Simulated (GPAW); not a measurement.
## Calculation of the molecule and its ions of CH4AlS

System: CH4AlS, multiplicity 2, SMILES [CH3][Al][SH].
Method: RPBE/real-space grid, UKS, scalar-relativistic datasets (GPAW 26.7.0).

The geometry comes from this level: PBE0-D4/def2-TZVP.

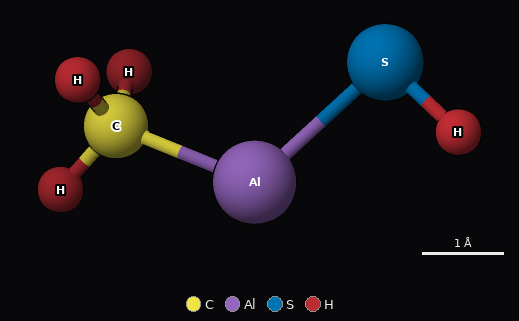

**Figure 1.** The structure (ball-and-stick view, seen at a tilt). Sticks mark near contacts.

**Input file (calc.py)**
```python
from ase.io import read
from gpaw import GPAW

atoms = read('gs.sdf')
atoms.center(vacuum=4.5)

energies = {}
for name, charge, unpaired in [('neutral', 0, 1), ('oxidised', 1, 0)]:
    atoms.set_initial_magnetic_moments([unpaired / len(atoms)] * len(atoms))
    calculator = GPAW(mode='fd',
                      h=0.25,
                      xc='RPBE',
                      charge=charge,
                      occupations={'name': 'fermi-dirac', 'width': 0.01, 'fixmagmom': unpaired > 0},
                      maxiter=100,
                      symmetry='off',
                      txt='-')
    atoms.calc = calculator
    energies[name] = atoms.get_potential_energy()
    print(f'{name:10} {energies[name]:12.5f} eV')

ip = energies['oxidised'] - energies['neutral']
print(f'Vertical IP             {ip:.3f} eV')
```

**File gs.sdf**
```

     RDKit          3D

  7  6  0  0  0  0  0  0  0  0999 V2000
   -1.0114    0.5830   -0.3688 C   0  0  0  0  0  0  0  0  0  0  0  0
    0.0140   -0.9104    0.3910 Al  0  0  0  0  0  2  0  0  0  0  0  0
    2.1992   -0.6123    0.4424 S   0  0  0  0  0  0  0  0  0  0  0  0
   -2.0338    0.3065   -0.6315 H   0  0  0  0  0  0  0  0  0  0  0  0
   -0.5080    0.9624   -1.2635 H   0  0  0  0  0  0  0  0  0  0  0  0
   -1.0568    1.3979    0.3614 H   0  0  0  0  0  0  0  0  0  0  0  0
    2.4580   -1.7951    1.0233 H   0  0  0  0  0  0  0  0  0  0  0  0
  2  1  1  0
  3  2  1  0
  4  1  1  0
  5  1  1  0
  6  1  1  0
  7  3  1  0
M  RAD  1   2   2
M  END
$$$$
```

Run as:
```bash
OMP_NUM_THREADS=1 python calc.py
```

**The program's output**
```
__  _  _
 | _ |_)|_||  |
 |__||  | ||/\| - 26.7.0

units:  Angstrom and eV
cores:  1
OpenMP: False

Versions:
  Python: 3.12.14
  ASE:    3.29.0
  Numpy:  2.5.5
  Scipy:  1.18.1
  Libxc:  7.0.0

        _gpaw.cpython-312-aarch64-linux-gnu.so

Input parameters:
  mode=FD(),
  charge=0.0,
  h=0.25,
  maxiter=100,
  occupations=Occupations(name='fermi-dirac', width=0.01, fixmagmom=True),
  symmetry=Symmetry(point_group=False, time_reversal=False),
  xc=XC(name='RPBE')

Diagonalizing LCAO Hamiltonian
Converting LCAO to fd mode
        .--------------------------------.
       /|                                |
      / |                                |
     /  |                                |
    /   |                                |
   /    |                                |
  /     |                                |
 *      |                                |
 |      |                                |
 |      |          H                     |
 |      |         C Al    H              |
 |      |       H   H                    |
 |      |                                |
 |      |                                |
 |      .--------------------------------.
 |     /                                /
 |    /                                /
 |   /                                /
 |  /                                /
 | /                                /
 |/                                /
 *--------------------------------*

Atoms  # Å, Bohr magnetons
|   | symbol |        x |        y |        z |    initial magnetic moments |
|---|--------|----------|----------|----------|-----------------------------|
| 0 |      C | 5.522400 | 6.878100 | 5.394700 | ( 0.0000,  0.0000,  0.1429) |
| 1 |     Al | 6.547800 | 5.384700 | 6.154500 | ( 0.0000,  0.0000,  0.1429) |
| 2 |      S | 8.733000 | 5.682800 | 6.205900 | ( 0.0000,  0.0000,  0.1429) |
| 3 |      H | 4.500000 | 6.601600 | 5.132000 | ( 0.0000,  0.0000,  0.1429) |
| 4 |      H | 6.025800 | 7.257500 | 4.500000 | ( 0.0000,  0.0000,  0.1429) |
| 5 |      H | 5.477000 | 7.693000 | 6.124900 | ( 0.0000,  0.0000,  0.1429) |
| 6 |      H | 8.991800 | 4.500000 | 6.786800 | ( 0.0000,  0.0000,  0.1429) |

Unit cell  # Å
| periodic |         x |         y |         z |   lengths |    angles |
|----------|-----------|-----------|-----------|-----------|-----------|
|       no | 13.491800 |  0.000000 |  0.000000 | 13.491800 | 90.000000 |
|       no |  0.000000 | 12.193000 |  0.000000 | 12.193000 | 90.000000 |
|       no |  0.000000 |  0.000000 | 11.286800 | 11.286800 | 90.000000 |

Number of symmetries: 1
Symmetry operations  # r_c * U_cc + t_c -> r_c
|   | kind |            matrix            |
|---|------|------------------------------|
| 0 |  E   |  1, 0, 0,  0, 1, 0,  0, 0, 1 |

BZ-sampling:
  Number of BZ points: 1
  Number of IBZ points: 1

  Monkhorst-Pack size: [1, 1, 1]
  Monkhorst-Pack shift: [0, 0, 0]

K-points  # in reciprocal-cell coordinates
|   |                                coordinates |     weight |
|---|--------------------------------------------|------------|
| 0 | (  0.00000000,   0.00000000,   0.00000000) | 1.00000000 |

Uniform wave function grid shape: (np.int64(51), np.int64(47), np.int64(43))
Spin-components: 2 (collinear spins)
Bands:           15
Projectors:      27
Spin-degeneracy: 1
Datatype:        float64

  Storage: CPU
  Wave functions: 24_737_040 bytes (24_737_040 per core)

Parallelization:
  kpt:    1
  domain: 1
  band:   1

Density:
  Valence electrons: 17.0
  Components: 2
  Grid points: [52 48 44]
  Charge: 0.0  # |e|

Potential:
  Grid points: [52 48 44]

species:
  C:
    name:    Carbon
    Z:       6.0
    valence: 4
    core:    2
    charge:  0.0  # [|e|]
    file:    C.RPBE.gz
    compensation charges:
      type: gauss
      rc: 0.20  # [Å]
      lmax: 2
    cutoffs:
      filter: 1.14  # [Å]
      core: 1.14  # [Å]
    projectors
    | kind |    occ | energy [eV] | rcut [Å] |
    |------|--------|-------------|----------|
    |   2s |  2.000 |     -13.815 |    0.635 |
    |   2p |  2.000 |      -5.254 |    0.635 |
    |    s |        |      13.396 |    0.635 |
    |    p |        |      21.957 |    0.635 |
    |    d |        |       0.000 |    0.635 |

    Using partial waves for C as LCAO basis

  Al:
    name:    Aluminium
    Z:       13.0
    valence: 3
    core:    10
    charge:  0.0  # [|e|]
    file:    Al.RPBE.gz
    compensation charges:
      type: gauss
      rc: 0.34  # [Å]
      lmax: 2
    cutoffs:
      filter: 1.91  # [Å]
      core: 2.36  # [Å]
    projectors
    | kind |    occ | energy [eV] | rcut [Å] |
    |------|--------|-------------|----------|
    |   3s |  2.000 |      -7.732 |    1.085 |
    |   3p |  1.000 |      -2.717 |    1.085 |
    |    s |        |      19.479 |    1.085 |
    |    p |        |      24.495 |    1.085 |
    |    d |        |       0.000 |    1.085 |

    Using partial waves for Al as LCAO basis

  S:
    name:    Sulfur
    Z:       16.0
    valence: 6
    core:    10
    charge:  0.0  # [|e|]
    file:    S.RPBE.gz
    compensation charges:
      type: gauss
      rc: 0.24  # [Å]
      lmax: 2
    cutoffs:
      filter: 1.77  # [Å]
      core: 1.66  # [Å]
    projectors
    | kind |    occ | energy [eV] | rcut [Å] |
    |------|--------|-------------|----------|
    |   3s |  2.000 |     -17.247 |    0.974 |
    |   3p |  4.000 |      -6.991 |    0.979 |
    |    s |        |       9.964 |    0.974 |
    |    p |        |      20.220 |    0.979 |
    |    d |        |       0.000 |    0.900 |

    Using partial waves for S as LCAO basis

  H:
    name:    Hydrogen
    Z:       1.0
    valence: 1
    core:    0
    charge:  0.0  # [|e|]
    file:    H.RPBE.gz
    compensation charges:
      type: gauss
      rc: 0.15  # [Å]
      lmax: 2
    cutoffs:
      filter: 0.85  # [Å]
      core: 0.53  # [Å]
    projectors
    | kind |    occ | energy [eV] | rcut [Å] |
    |------|--------|-------------|----------|
    |   1s |  1.000 |      -6.572 |    0.476 |
    |    s |        |      20.639 |    0.476 |
    |    p |        |       0.000 |    0.476 |

    Using partial waves for H as LCAO basis

Reference energy: -18548.047842  # eV

eigensolver:
  PPCG
  Converge bands: occupied
  niter=2

density mixing:
  MSR1-Mixer
  Pratt-step length: 0.05
  Maximum mixing coefficient: 0.75
  Old densities: 10
  SVD Regularization: 0.005
  Good broyden scale: 1.0
  Trust region scale: 1.0
  Backstep threshold: 4.0
  History deletion threshold: 6.0
  Fourier metric: weight=20.0, sigma=0.015

occupation numbers:
  Fixed magnetic moment: 1.000
  Fermi-Dirac:
    width: 0.0100  # eV

FastPoissonSolver using
    Stencil: 6*3+1=19 point O(h^6) finite-difference Laplacian
    FFT axes: []
    FST axes: [np.int64(2), np.int64(1), np.int64(0)]

xc functional:
  name: RPBE with 2 nearest neighbor stencil
interpolation: tri-quintic # 5. degree polynomial

Initialization done in: 0.949 s

convergence criteria:
- Maximum [total energy] change in last 3 cyles: 0.0005 eV / valence electron
- Maximum integral of absolute [dens]ity change: 0.0001 electrons / valence electron
- Maximum integral of absolute [eigenst]ate change: 4e-08 eV^2 / valence electron
maximum number of iterations: 100

SCF iterations
|iter     |     time |      energy | eigst |  dens |  magmom |
|---------|----------|-------------|-------|-------|---------|
|iter:   1| 00:00:02 |  -32.415367 | +0.89 |       |  +0.9936|
|iter:   2| 00:00:03 |  -31.764213 | -0.11 | -0.48 |  +0.9940|
|iter:   3| 00:00:04 |  -29.058875 | +0.21 | -0.52 |  +0.9976|
|iter:   4| 00:00:05 |  -29.104655 | -0.60 | -1.03 |  +0.9989|
|iter:   5| 00:00:06 |  -29.122958 | -1.24 | -1.35 |  +0.9998|
|iter:   6| 00:00:07 |  -29.124223 | -1.92 | -1.85 |  +1.0000|
|iter:   7| 00:00:08 |  -29.124999c| -2.63 | -2.27 |  +1.0000|
|iter:   8| 00:00:08 |  -29.125187c| -3.31 | -2.65 |  +1.0000|
|iter:   9| 00:00:09 |  -29.125216c| -3.95 | -3.16 |  +1.0000|
|iter:  10| 00:00:10 |  -29.125225c| -4.45 | -3.47 |  +1.0000|
|iter:  11| 00:00:11 |  -29.125227c| -5.00 | -3.88 |  +1.0000|
|iter:  12| 00:00:12 |  -29.125227c| -5.68 | -4.32c|  +1.0000|
|iter:  13| 00:00:13 |  -29.125227c| -6.19 | -4.68c|  +1.0000|
|iter:  14| 00:00:14 |  -29.125227c| -6.84 | -5.03c|  +1.0000|
|iter:  15| 00:00:15 |  -29.125227c| -7.49c| -5.44c|  +1.0000|

Converged in 15 steps
SCF loop duration: 14.034 s (0.936 s/step)
Energy contributions relative to reference atoms: (reference = -18548.047842)

Energy contributions:
  Kinetic:          33.880618
  Coulomb:         -36.117553
  Zero:              0.587821
  External:          0.000000
  Xc:              -27.476113
  Entropy:          -0.000000
  Spinorbit:         0.000000
  ----------------------------
  Free energy:     -29.125227
  Extrapolated:    -29.125227

dipole moment: (-0.252666, -0.073000, 0.015303)  # |e|*Ang

Total magnetic moment: (0.000000, 0.000000, 1.000000)

Local magnetic moments
|        x |        y |         z |
|----------|----------|-----------|
| 0.000000 | 0.000000 |  0.046658 |  # C    0
| 0.000000 | 0.000000 |  0.195719 |  # Al   1
| 0.000000 | 0.000000 |  0.047301 |  # S    2
| 0.000000 | 0.000000 | -0.000747 |  # H    3
| 0.000000 | 0.000000 |  0.002970 |  # H    4
| 0.000000 | 0.000000 |  0.000490 |  # H    5
| 0.000000 | 0.000000 |  0.002781 |  # H    6

Fermi levels: -3.428, -5.050
Eigenvalues  # (at kpt = [0.000, 0.000, 0.000])
| band index |      eig [eV] | occ [0-1] |      eig [eV] | occ [0-1] |
|------------|---------------|-----------|---------------|-----------|
|          0 |       -17.826 |     1.000 |       -17.752 |     1.000 |
|          1 |       -16.918 |     1.000 |       -16.814 |     1.000 |
|          2 |       -10.299 |     1.000 |       -10.218 |     1.000 |
|          3 |        -9.822 |     1.000 |        -9.776 |     1.000 |
|          4 |        -9.704 |     1.000 |        -9.631 |     1.000 |
|          5 |        -8.928 |     1.000 |        -8.599 |     1.000 |
|          6 |        -7.212 |     1.000 |        -7.006 |     1.000 |
|          7 |        -6.428 |     1.000 |        -6.400 |     1.000 |
|          8 |        -4.589 |     1.000 |        -3.086 |     0.000 |
|          9 |        -2.076 |     0.000 |        -1.388 |     0.000 |
|         10 |        -0.804 |     0.000 |        -0.716 |     0.000 |
|         11 |        -0.449 |     0.000 |        -0.207 |     0.000 |
|         12 |        -0.047 |     0.000 |         0.336 |     0.000 |
|         13 |         0.628 |     0.000 |         0.769 |     0.000 |
|         14 |         0.674 |     0.000 |         0.971 |     0.000 |

Gap: 1.503 eV
Transition (v -> c):
  (s=0, k=0, n=8, [0.00, 0.00, 0.00]) -> (s=1, k=0, n=8, [0.00, 0.00, 0.00])
No difference between direct/indirect transitions
vacuum-level: 0.000  # V
neutral       -29.12523 eV
  __  _  _
 | _ |_)|_||  |
 |__||  | ||/\| - 26.7.0

units:  Angstrom and eV
cores:  1
OpenMP: False

Versions:
  Python: 3.12.14
  ASE:    3.29.0
  Numpy:  2.5.5
  Scipy:  1.18.1
  Libxc:  7.0.0

        _gpaw.cpython-312-aarch64-linux-gnu.so

Input parameters:
  mode=FD(),
  charge=1,
  h=0.25,
  maxiter=100,
  occupations=Occupations(name='fermi-dirac', width=0.01, fixmagmom=False),
  symmetry=Symmetry(point_group=False, time_reversal=False),
  xc=XC(name='RPBE')

Diagonalizing LCAO Hamiltonian
Converting LCAO to fd mode
        .--------------------------------.
       /|                                |
      / |                                |
     /  |                                |
    /   |                                |
   /    |                                |
  /     |                                |
 *      |                                |
 |      |                                |
 |      |          H                     |
 |      |         C Al    H              |
 |      |       H   H                    |
 |      |                                |
 |      |                                |
 |      .--------------------------------.
 |     /                                /
 |    /                                /
 |   /                                /
 |  /                                /
 | /                                /
 |/                                /
 *--------------------------------*

Atoms  # Å, Bohr magnetons
|   | symbol |        x |        y |        z |    initial magnetic moments |
|---|--------|----------|----------|----------|-----------------------------|
| 0 |      C | 5.522400 | 6.878100 | 5.394700 | ( 0.0000,  0.0000,  0.0000) |
| 1 |     Al | 6.547800 | 5.384700 | 6.154500 | ( 0.0000,  0.0000,  0.0000) |
| 2 |      S | 8.733000 | 5.682800 | 6.205900 | ( 0.0000,  0.0000,  0.0000) |
| 3 |      H | 4.500000 | 6.601600 | 5.132000 | ( 0.0000,  0.0000,  0.0000) |
| 4 |      H | 6.025800 | 7.257500 | 4.500000 | ( 0.0000,  0.0000,  0.0000) |
| 5 |      H | 5.477000 | 7.693000 | 6.124900 | ( 0.0000,  0.0000,  0.0000) |
| 6 |      H | 8.991800 | 4.500000 | 6.786800 | ( 0.0000,  0.0000,  0.0000) |

Unit cell  # Å
| periodic |         x |         y |         z |   lengths |    angles |
|----------|-----------|-----------|-----------|-----------|-----------|
|       no | 13.491800 |  0.000000 |  0.000000 | 13.491800 | 90.000000 |
|       no |  0.000000 | 12.193000 |  0.000000 | 12.193000 | 90.000000 |
|       no |  0.000000 |  0.000000 | 11.286800 | 11.286800 | 90.000000 |

Number of symmetries: 1
Symmetry operations  # r_c * U_cc + t_c -> r_c
|   | kind |            matrix            |
|---|------|------------------------------|
| 0 |  E   |  1, 0, 0,  0, 1, 0,  0, 0, 1 |

BZ-sampling:
  Number of BZ points: 1
  Number of IBZ points: 1

  Monkhorst-Pack size: [1, 1, 1]
  Monkhorst-Pack shift: [0, 0, 0]

K-points  # in reciprocal-cell coordinates
|   |                                coordinates |     weight |
|---|--------------------------------------------|------------|
| 0 | (  0.00000000,   0.00000000,   0.00000000) | 1.00000000 |

Uniform wave function grid shape: (np.int64(51), np.int64(47), np.int64(43))
Spin-components: 1 (collinear spins)
Bands:           14
Projectors:      27
Spin-degeneracy: 2
Datatype:        float64

  Storage: CPU
  Wave functions: 11_543_952 bytes (11_543_952 per core)

Parallelization:
  kpt:    1
  domain: 1
  band:   1

Density:
  Valence electrons: 17.0
  Components: 1
  Grid points: [52 48 44]
  Charge: 1.0  # |e|

Potential:
  Grid points: [52 48 44]

species:
  C:
    name:    Carbon
    Z:       6.0
    valence: 4
    core:    2
    charge:  0.0  # [|e|]
    file:    C.RPBE.gz
    compensation charges:
      type: gauss
      rc: 0.20  # [Å]
      lmax: 2
    cutoffs:
      filter: 1.14  # [Å]
      core: 1.14  # [Å]
    projectors
    | kind |    occ | energy [eV] | rcut [Å] |
    |------|--------|-------------|----------|
    |   2s |  2.000 |     -13.815 |    0.635 |
    |   2p |  2.000 |      -5.254 |    0.635 |
    |    s |        |      13.396 |    0.635 |
    |    p |        |      21.957 |    0.635 |
    |    d |        |       0.000 |    0.635 |

    Using partial waves for C as LCAO basis

  Al:
    name:    Aluminium
    Z:       13.0
    valence: 3
    core:    10
    charge:  0.0  # [|e|]
    file:    Al.RPBE.gz
    compensation charges:
      type: gauss
      rc: 0.34  # [Å]
      lmax: 2
    cutoffs:
      filter: 1.91  # [Å]
      core: 2.36  # [Å]
    projectors
    | kind |    occ | energy [eV] | rcut [Å] |
    |------|--------|-------------|----------|
    |   3s |  2.000 |      -7.732 |    1.085 |
    |   3p |  1.000 |      -2.717 |    1.085 |
    |    s |        |      19.479 |    1.085 |
    |    p |        |      24.495 |    1.085 |
    |    d |        |       0.000 |    1.085 |

    Using partial waves for Al as LCAO basis

  S:
    name:    Sulfur
    Z:       16.0
    valence: 6
    core:    10
    charge:  0.0  # [|e|]
    file:    S.RPBE.gz
    compensation charges:
      type: gauss
      rc: 0.24  # [Å]
      lmax: 2
    cutoffs:
      filter: 1.77  # [Å]
      core: 1.66  # [Å]
    projectors
    | kind |    occ | energy [eV] | rcut [Å] |
    |------|--------|-------------|----------|
    |   3s |  2.000 |     -17.247 |    0.974 |
    |   3p |  4.000 |      -6.991 |    0.979 |
    |    s |        |       9.964 |    0.974 |
    |    p |        |      20.220 |    0.979 |
    |    d |        |       0.000 |    0.900 |

    Using partial waves for S as LCAO basis

  H:
    name:    Hydrogen
    Z:       1.0
    valence: 1
    core:    0
    charge:  0.0  # [|e|]
    file:    H.RPBE.gz
    compensation charges:
      type: gauss
      rc: 0.15  # [Å]
      lmax: 2
    cutoffs:
      filter: 0.85  # [Å]
      core: 0.53  # [Å]
    projectors
    | kind |    occ | energy [eV] | rcut [Å] |
    |------|--------|-------------|----------|
    |   1s |  1.000 |      -6.572 |    0.476 |
    |    s |        |      20.639 |    0.476 |
    |    p |        |       0.000 |    0.476 |

    Using partial waves for H as LCAO basis

Reference energy: -18548.047842  # eV

eigensolver:
  PPCG
  Converge bands: occupied
  niter=2

density mixing:
  MSR1-Mixer
  Pratt-step length: 0.05
  Maximum mixing coefficient: 0.75
  Old densities: 10
  SVD Regularization: 0.005
  Good broyden scale: 1.0
  Trust region scale: 1.0
  Backstep threshold: 4.0
  History deletion threshold: 6.0
  Fourier metric: weight=20.0, sigma=0.015

occupation numbers:
  Fermi-Dirac:
    width: 0.0100  # eV

FastPoissonSolver using
    Stencil: 6*3+1=19 point O(h^6) finite-difference Laplacian
    FFT axes: []
    FST axes: [np.int64(2), np.int64(1), np.int64(0)]

xc functional:
  name: RPBE with 2 nearest neighbor stencil
interpolation: tri-quintic # 5. degree polynomial

Initialization done in: 0.763 s

convergence criteria:
- Maximum [total energy] change in last 3 cyles: 0.0005 eV / valence electron
- Maximum integral of absolute [dens]ity change: 0.0001 electrons / valence electron
- Maximum integral of absolute [eigenst]ate change: 4e-08 eV^2 / valence electron
maximum number of iterations: 100

SCF iterations
|iter     |     time |      energy | eigst |  dens |
|---------|----------|-------------|-------|-------|
|iter:   1| 00:00:16 |  -31.342455 | +0.98 |       |
|iter:   2| 00:00:17 |  -29.586633 | -0.02 | -0.47 |
|iter:   3| 00:00:17 |  -21.803820 | +0.40 | -0.52 |
|iter:   4| 00:00:18 |  -21.741354 | -0.34 | -1.11 |
|iter:   5| 00:00:18 |  -21.714216 | -1.14 | -1.41 |
|iter:   6| 00:00:19 |  -21.702271 | -1.67 | -1.68 |
|iter:   7| 00:00:19 |  -21.702740 | -2.67 | -2.47 |
|iter:   8| 00:00:20 |  -21.702849c| -3.45 | -2.82 |
|iter:   9| 00:00:20 |  -21.702861c| -4.08 | -3.34 |
|iter:  10| 00:00:21 |  -21.702864c| -4.83 | -3.86 |
|iter:  11| 00:00:21 |  -21.702866c| -5.44 | -4.16c|
|iter:  12| 00:00:21 |  -21.702866c| -6.16 | -4.72c|
|iter:  13| 00:00:22 |  -21.702866c| -6.73 | -4.81c|
|iter:  14| 00:00:22 |  -21.702866c| -7.45c| -5.60c|

Converged in 14 steps
SCF loop duration: 6.315 s (0.451 s/step)
Energy contributions relative to reference atoms: (reference = -18548.047842)

Energy contributions:
  Kinetic:          22.199620
  Coulomb:         -24.609544
  Zero:              0.599153
  External:          0.000000
  Xc:              -19.892095
  Entropy:          -0.000000
  Spinorbit:         0.000000
  ----------------------------
  Free energy:     -21.702866
  Extrapolated:    -21.702866

dipole moment: (6.519929, 5.330475, 6.192894)  # |e|*Ang

Fermi level: -11.564
Eigenvalues  # (at kpt = [0.000, 0.000, 0.000])
| band index |      eig [eV] | occ [0-2] |
|------------|---------------|-----------|
|          0 |       -23.381 |     2.000 |
|          1 |       -22.354 |     2.000 |
|          2 |       -15.774 |     2.000 |
|          3 |       -15.148 |     2.000 |
|          4 |       -15.065 |     2.000 |
|          5 |       -14.542 |     2.000 |
|          6 |       -12.885 |     2.000 |
|          7 |       -11.802 |     2.000 |
|          8 |       -10.037 |     0.000 |
|          9 |        -7.411 |     0.000 |
|         10 |        -5.368 |     0.000 |
|         11 |        -5.087 |     0.000 |
|         12 |        -4.755 |     0.000 |
|         13 |        -3.355 |     0.000 |

Gap: 1.765 eV
Transition (v -> c):
  (s=0, k=0, n=7, [0.00, 0.00, 0.00]) -> (s=0, k=0, n=8, [0.00, 0.00, 0.00])
No difference between direct/indirect transitions
vacuum-level: 0.000  # V
oxidised      -21.70287 eV
Vertical IP             7.422 eV
```

**Key numbers**

- outcome: converged
- ionisation energy: 7.42 eV
- hardware: 1 thread of Arm Neoverse V2, 24 GiB of memory available, shared host
- wall time: 23 s
- peak memory: 0.52 GiB

**Remarks**

On so coarse a grid the energy depends on the position of the molecule, which gives spurious forces.
